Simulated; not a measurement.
# States layer by layer in S/Au(111)

The density of states of S/Au(111), projected onto the atoms of each layer (PBE, 6 × 6 k-points in the plane). Symbols along the top name the layers, the dashed line is the Fermi level. The brightest or darkest 1 % of values share one colour.

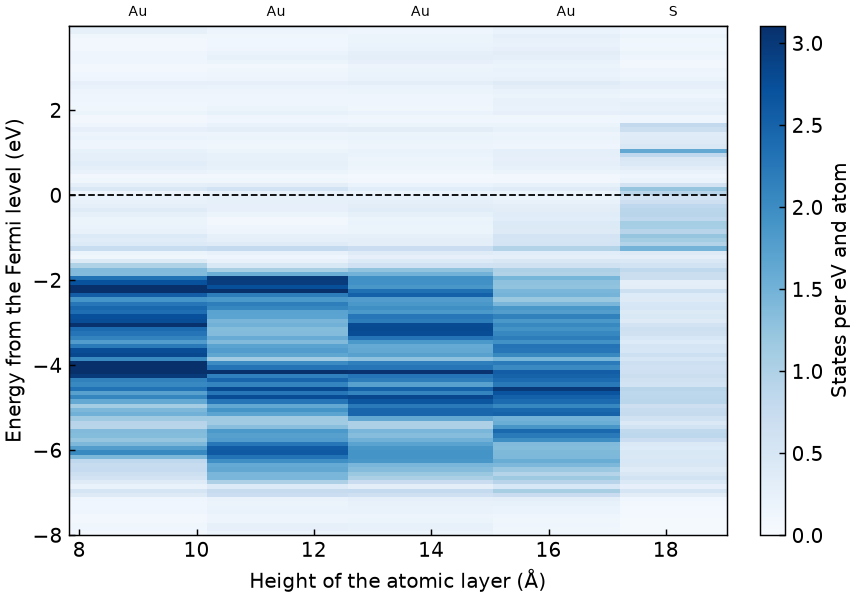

Within 1 eV of the Fermi level the S layer at 18.1 Å has the most states, 0.72 per eV and atom, and the Au layer at 13.8 Å the fewest, 0.21. There is one S atom to 14.4 Å² of surface. S sits on the upper face alone, in fcc hollows; whether it would rather sit elsewhere isn't told here. The lower face is bare. Spin–orbit coupling is left out.

Values given without a source come from calculations.

The run (relaxation of atoms and DOS, PBE, Au8S, 18 atoms, k-mesh 6×6×1, cutoff 420 eV) took 7.2 min on 4 threads of Arm Neoverse V1, shared host.
